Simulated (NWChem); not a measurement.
**CH₂NOSn: energy and gradient calculation (part 1 of 3)**

System: CH₂NOSn, multiplicity 2, SMILES O=C=[N][SnH2].
Method: HF/STO-3G, UHF (NWChem 7.3.0).

The geometry comes from this level: PBE0-D4/def2-TZVP.

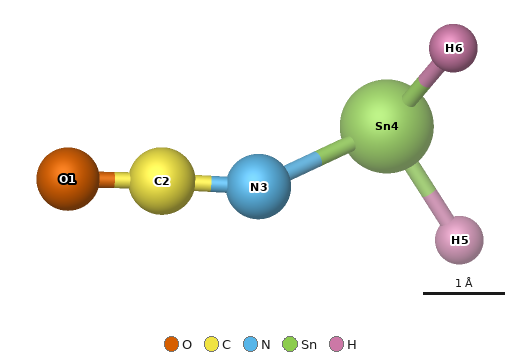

The input geometry (ball-and-stick view, seen at a tilt; atoms are numbered from 1 in the order of the input). Sticks mark near contacts. Bond lengths as drawn: C–N 1.20 Å, C–O 1.17 Å, H–Sn 1.72 Å and N–Sn 2.03 Å.

**Input**
```
start test
title "CH2NOSn gradient"
memory stack 880 mb heap 220 mb global 1100 mb

geometry units angstrom noautosym nocenter noautoz
O     1.570300   -2.129800    1.227400
C     1.069400   -1.201300    0.724700
N     0.608600   -0.217300    0.215700
Sn   -1.068500    0.526400   -0.649600
H    -0.474600    1.299100   -2.067100
H    -1.663100    1.659000    0.502600
end

basis "ao basis" spherical bse
* library STO-3G
end

scf
doublet
uhf
thresh 1e-08
maxiter 80
end

task scf gradient
```

Launched with:
```bash
nwchem test.nw > test.out
```

**The program's output**
```
Northwest Computational Chemistry Package (NWChem) 7.3.0
             --------------------------------------------------------

           Job information
           ---------------

    nwchem branch   = 7.3.0
    use scalapack   = T
    input           = test.nw
    prefix          = test.
    data base       = ./test.db
    status          = startup
    nproc           =        1

           Memory information
           ------------------

    heap     =     28835838 doubles =      220.0 Mbytes
    stack    =    115343355 doubles =      880.0 Mbytes
    global   =    144179200 doubles =     1100.0 Mbytes (distinct from heap & stack)
    total    =    288358393 doubles =     2200.0 Mbytes
    verify   = yes
    hardfail = no

           Directory information
           ---------------------

  0 permanent = .
  0 scratch   = .

                                NWChem Input Module
                                -------------------

                                 CH2NOSn gradient
                                 ----------------

 Scaling coordinates for geometry "geometry" by  1.889725989
 (inverse scale =  0.529177249)

                             Geometry "geometry" -> ""
                             -------------------------

 Output coordinates in angstroms (scale by  1.889725989 to convert to a.u.)

  No.       Tag          Charge          X              Y              Z
 ---- ---------------- ---------- -------------- -------------- --------------
    1 O                    8.0000     1.57030000    -2.12980000     1.22740000
    2 C                    6.0000     1.06940000    -1.20130000     0.72470000
    3 N                    7.0000     0.60860000    -0.21730000     0.21570000
    4 Sn                  50.0000    -1.06850000     0.52640000    -0.64960000
    5 H                    1.0000    -0.47460000     1.29910000    -2.06710000
    6 H                    1.0000    -1.66310000     1.65900000     0.50260000

      Atomic Mass
      -----------

      O                 15.994910
      C                 12.000000
      N                 14.003070
      Sn               117.901800
      H                  1.007825

 Effective nuclear repulsion energy (a.u.)     282.9668686642

            Nuclear Dipole moment (a.u.)
            ----------------------------
        X                 Y               Z
 ---------------- ---------------- ----------------
   -61.0829359371     6.6344500007   -34.7089751774

            XYZ format geometry
            -------------------
     6
 geometry
 O                     1.57030000    -2.12980000     1.22740000
 C                     1.06940000    -1.20130000     0.72470000
 N                     0.60860000    -0.21730000     0.21570000
 Sn                   -1.06850000     0.52640000    -0.64960000
 H                    -0.47460000     1.29910000    -2.06710000
 H                    -1.66310000     1.65900000     0.50260000

 ==============================================================================
                                internuclear distances
 ------------------------------------------------------------------------------
       center one      |      center two      | atomic units |  angstroms
 ------------------------------------------------------------------------------
    2 C                |   1 O                |     2.20841  |     1.16864
    3 N                |   2 C                |     2.26741  |     1.19986
    4 Sn               |   3 N                |     3.83316  |     2.02842
    5 H                |   4 Sn               |     3.25071  |     1.72020
    6 H                |   4 Sn               |     3.25335  |     1.72160
 ------------------------------------------------------------------------------
                         number of included internuclear distances:          5
 ==============================================================================

 ==============================================================================
                                 internuclear angles
 ------------------------------------------------------------------------------
        center 1       |       center 2       |       center 3       |  degrees
 ------------------------------------------------------------------------------
    1 O                |   2 C                |   3 N                |   177.04
    2 C                |   3 N                |   4 Sn               |   143.05
    3 N                |   4 Sn               |   5 H                |   103.34
    3 N                |   4 Sn               |   6 H                |   103.96
    5 H                |   4 Sn               |   6 H                |   112.04
 ------------------------------------------------------------------------------
                            number of included internuclear angles:          5
 ==============================================================================

 Summary of "ao basis" -> "" (spherical)
 ------------------------------------------------------------------------------
       Tag                 Description            Shells   Functions and Types
 ---------------- ------------------------------  ------  ---------------------
 *                           STO-3G                   on all atoms

                      Basis "ao basis" -> "ao basis" (spherical)
                      -----
  [basis functions not shown]

 Summary of "ao basis" -> "ao basis" (spherical)
 ------------------------------------------------------------------------------
       Tag                 Description            Shells   Functions and Types
 ---------------- ------------------------------  ------  ---------------------
 O                           STO-3G                  3        5   2s1p
 C                           STO-3G                  3        5   2s1p
 N                           STO-3G                  3        5   2s1p
 Sn                          STO-3G                 11       27   5s4p2d
 H                           STO-3G                  1        1   1s

                                 NWChem SCF Module
                                 -----------------

                                 CH2NOSn gradient

  ao basis        = "ao basis"
  functions       =    44
  atoms           =     6
  alpha electrons =    37
  beta  electrons =    36
  charge          =   0.00
  wavefunction    = UHF
  input vectors   = atomic
  output vectors  = ./test.movecs
  use symmetry    = F
  symmetry adapt  = F

 Summary of "ao basis" -> "ao basis" (spherical)
 ------------------------------------------------------------------------------
       Tag                 Description            Shells   Functions and Types
 ---------------- ------------------------------  ------  ---------------------
 O                           STO-3G                  3        5   2s1p
 C                           STO-3G                  3        5   2s1p
 N                           STO-3G                  3        5   2s1p
 Sn                          STO-3G                 11       27   5s4p2d
 H                           STO-3G                  1        1   1s

 Forming initial guess at       0.0s

      Superposition of Atomic Density Guess
      -------------------------------------

 Sum of atomic energies:       -6128.69803263

      Non-variational initial energy
      ------------------------------

 Total energy =   -6129.343336
 1-e energy   =   -9046.985053
 2-e energy   =    2634.674849
 HOMO         =       0.029280
 LUMO         =       0.286874

 Starting SCF solution at       0.2s

 ----------------------------------------------
         Quadratically convergent UHF

 Convergence threshold     :          1.000E-08
 Maximum no. of iterations :           80
 Integral*density screening:          1.000E-10
 ----------------------------------------------

              iter       energy          gnorm     gmax       time
             ----- ------------------- --------- --------- --------
                 1    -6129.3143081718  8.00D-01  2.45D-01      0.4
                 2    -6129.4058577852  1.33D-01  4.05D-02      0.8
                 3    -6129.4120029552  1.08D-02  3.67D-03      1.6
                 4    -6129.4121101731  2.06D-04  5.37D-05      3.3
                 5    -6129.4121101974  4.56D-08  1.41D-08      6.2
                 6    -6129.4121101974  5.95D-10  1.73D-10      7.9

       Final UHF  results
       ------------------

         Total SCF energy =  -6129.412110197372
      One electron energy =  -9039.325271674363
      Two electron energy =   2626.946292812829
 Nuclear repulsion energy =    282.966868664161

                       Sz =      0.5000
                 Sz(Sz+1) =      0.7500
                      S^2 =      0.7543

        Time for solution =      7.7s

          Final alpha eigenvalues
          -----------------------

              1
    1 *********
    2 -153.5312
    3 -145.3612
    4 -145.3604
    5 -145.3601
    6  -29.6079
    7  -26.5913
    8  -26.5897
    9  -26.5887
   10  -20.2628
   11  -18.1925
   12  -18.1921
   13  -18.1916
   14  -18.1906
   15  -18.1905
   16  -15.2404
   17  -11.1512
   18   -4.8196
   19   -3.5753
   20   -3.5714
   21   -3.5684
   22   -1.3468
   23   -1.1173
   24   -0.9007
   25   -0.8956
   26   -0.8930
   27   -0.8900
   28   -0.8897
   29   -0.6291
   30   -0.5567
   31   -0.5395
   32   -0.5350
   33   -0.4638
   34   -0.4054
   35   -0.3187
   36   -0.2762
   37   -0.2221
   38    0.3110
   39    0.3820
   40    0.4432
   41    0.4495
   42    0.4830
   43    0.7234
   44    1.4807

          Final beta eigenvalues
          ----------------------

              1
    1 *********
    2 -153.5301
    3 -145.3600
    4 -145.3597
    5 -145.3595
    6  -29.6058
    7  -26.5890
    8  -26.5880
    9  -26.5875
   10  -20.2607
   11  -18.1913
   12  -18.1911
   13  -18.1909
   14  -18.1900
   15  -18.1899
   16  -15.2414
   17  -11.1511
   18   -4.8138
   19   -3.5691
   20   -3.5661
   21   -3.5633
   22   -1.3404
   23   -1.1157
   24   -0.8987
   25   -0.8937
   26   -0.8885
   27   -0.8869
   28   -0.8861
   29   -0.6150
   30   -0.5440
   31   -0.5368
   32   -0.5235
   33   -0.4458
   34   -0.3886
   35   -0.2812
   36   -0.2753
   37    0.1438
   38    0.3427
   39    0.3941
   40    0.4605
   41    0.4670
   42    0.5165
   43    0.7263
   44    1.4817

                    UHF Final Alpha Molecular Orbital Analysis
                    ------------------------------------------

 Vector   22  Occ=1.000000D+00  E=-1.346757D+00
              MO Center=  1.4D+00, -1.8D+00,  1.1D+00, r^2= 5.6D-01
   Bfn.  Coefficient  Atom+Function         Bfn.  Coefficient  Atom+Function
  ----- ------------  ---------------      ----- ------------  ---------------
     2      0.734892  1 O  s                  7      0.281016  2 C  s
     1     -0.214580  1 O  s

 Vector   23  Occ=1.000000D+00  E=-1.117344D+00
              MO Center=  7.2D-01, -6.0D-01,  3.9D-01, r^2= 8.4D-01
   Bfn.  Coefficient  Atom+Function         Bfn.  Coefficient  Atom+Function
  ----- ------------  ---------------      ----- ------------  ---------------
    12      0.631249  3 N  s                  7      0.272983  2 C  s
     9      0.233742  2 C  py                11     -0.204241  3 N  s
     2     -0.185876  1 O  s

 Vector   24  Occ=1.000000D+00  E=-9.007042D-01
              MO Center= -9.9D-01,  4.9D-01, -6.1D-01, r^2= 5.4D-01
   Bfn.  Coefficient  Atom+Function         Bfn.  Coefficient  Atom+Function
  ----- ------------  ---------------      ----- ------------  ---------------
    41      0.663631  4 Sn d  1              42     -0.630254  4 Sn d  2
    38      0.340549  4 Sn d -2              36     -0.249373  4 Sn d  1
    40      0.248300  4 Sn d  0              37      0.236771  4 Sn d  2
    39      0.152331  4 Sn d -1

 Vector   25  Occ=1.000000D+00  E=-8.956013D-01
              MO Center= -1.1D+00,  5.4D-01, -6.5D-01, r^2= 3.4D-01
   Bfn.  Coefficient  Atom+Function         Bfn.  Coefficient  Atom+Function
  ----- ------------  ---------------      ----- ------------  ---------------
    39      0.902685  4 Sn d -1              38     -0.417881  4 Sn d -2
    34     -0.339095  4 Sn d -1              40     -0.259785  4 Sn d  0
    33      0.156978  4 Sn d -2

 Vector   26  Occ=1.000000D+00  E=-8.929551D-01
              MO Center= -1.1D+00,  5.2D-01, -6.4D-01, r^2= 3.1D-01
   Bfn.  Coefficient  Atom+Function         Bfn.  Coefficient  Atom+Function
  ----- ------------  ---------------      ----- ------------  ---------------
    38      0.880263  4 Sn d -2              39      0.395795  4 Sn d -1
    33     -0.330493  4 Sn d -2              42      0.304138  4 Sn d  2
    41     -0.201892  4 Sn d  1              40     -0.172695  4 Sn d  0

 Vector   27  Occ=1.000000D+00  E=-8.900040D-01
              MO Center= -1.1D+00,  5.3D-01, -6.5D-01, r^2= 2.8D-01
   Bfn.  Coefficient  Atom+Function         Bfn.  Coefficient  Atom+Function
  ----- ------------  ---------------      ----- ------------  ---------------
    40      0.776264  4 Sn d  0              41     -0.617342  4 Sn d  1
    35     -0.291410  4 Sn d  0              42     -0.283734  4 Sn d  2
    36      0.231741  4 Sn d  1              39      0.190326  4 Sn d -1

 Vector   28  Occ=1.000000D+00  E=-8.896698D-01
              MO Center= -1.1D+00,  5.3D-01, -6.5D-01, r^2= 2.9D-01
   Bfn.  Coefficient  Atom+Function         Bfn.  Coefficient  Atom+Function
  ----- ------------  ---------------      ----- ------------  ---------------
    42      0.708586  4 Sn d  2              40      0.574495  4 Sn d  0
    41      0.456777  4 Sn d  1              37     -0.265973  4 Sn d  2
    35     -0.215697  4 Sn d  0              39      0.207460  4 Sn d -1
    36     -0.171523  4 Sn d  1

 Vector   29  Occ=1.000000D+00  E=-6.291279D-01
              MO Center=  1.9D-01, -1.9D-01,  7.4D-02, r^2= 3.5D+00
   Bfn.  Coefficient  Atom+Function         Bfn.  Coefficient  Atom+Function
  ----- ------------  ---------------      ----- ------------  ---------------
    29      0.465868  4 Sn s                  7     -0.367541  2 C  s
    12      0.328315  3 N  s                  2      0.313688  1 O  s
    13     -0.244922  3 N  px                14      0.231350  3 N  py
     4     -0.218746  1 O  py                25     -0.180006  4 Sn s
    15     -0.169395  3 N  pz

 Vector   30  Occ=1.000000D+00  E=-5.566643D-01
              MO Center=  1.1D+00, -1.5D+00,  8.5D-01, r^2= 3.6D+00
   Bfn.  Coefficient  Atom+Function         Bfn.  Coefficient  Atom+Function
  ----- ------------  ---------------      ----- ------------  ---------------
     2      0.546456  1 O  s                  3      0.405595  1 O  px
     9      0.351311  2 C  py                 4     -0.317360  1 O  py
    29     -0.294561  4 Sn s                  7     -0.269224  2 C  s
     5      0.261287  1 O  pz                13      0.165793  3 N  px

 Vector   31  Occ=1.000000D+00  E=-5.394958D-01
              MO Center=  1.1D+00, -1.4D+00,  8.2D-01, r^2= 1.5D+00
   Bfn.  Coefficient  Atom+Function         Bfn.  Coefficient  Atom+Function
  ----- ------------  ---------------      ----- ------------  ---------------
    10      0.505975  2 C  pz                 5      0.484346  1 O  pz
    15      0.310720  3 N  pz                 4      0.249262  1 O  py
     9      0.193222  2 C  py

 Vector   32  Occ=1.000000D+00  E=-5.350072D-01
              MO Center=  1.0D+00, -1.2D+00,  6.9D-01, r^2= 2.7D+00
   Bfn.  Coefficient  Atom+Function         Bfn.  Coefficient  Atom+Function
  ----- ------------  ---------------      ----- ------------  ---------------
     8      0.506159  2 C  px                 4      0.390279  1 O  py
     3      0.372846  1 O  px                13      0.222555  3 N  px
    14      0.214356  3 N  py                 2     -0.184113  1 O  s
    29      0.183352  4 Sn s

 Vector   33  Occ=1.000000D+00  E=-4.637593D-01
              MO Center= -4.5D-01,  4.5D-01, -2.8D-01, r^2= 3.9D+00
   Bfn.  Coefficient  Atom+Function         Bfn.  Coefficient  Atom+Function
  ----- ------------  ---------------      ----- ------------  ---------------
    12      0.400011  3 N  s                 29     -0.331893  4 Sn s
    14      0.315151  3 N  py                44     -0.295253  6 H  s
    43     -0.264503  5 H  s                 30      0.258516  4 Sn px
     9     -0.190493  2 C  py                 4      0.188381  1 O  py
    15     -0.176798  3 N  pz                13     -0.175650  3 N  px
```

Time and hardware: the NWChem run behind this (6 atoms in its input) needed 11 s of wall time on one thread of Intel Xeon Platinum 8559C (Emerald Rapids). The host was shared with other jobs.
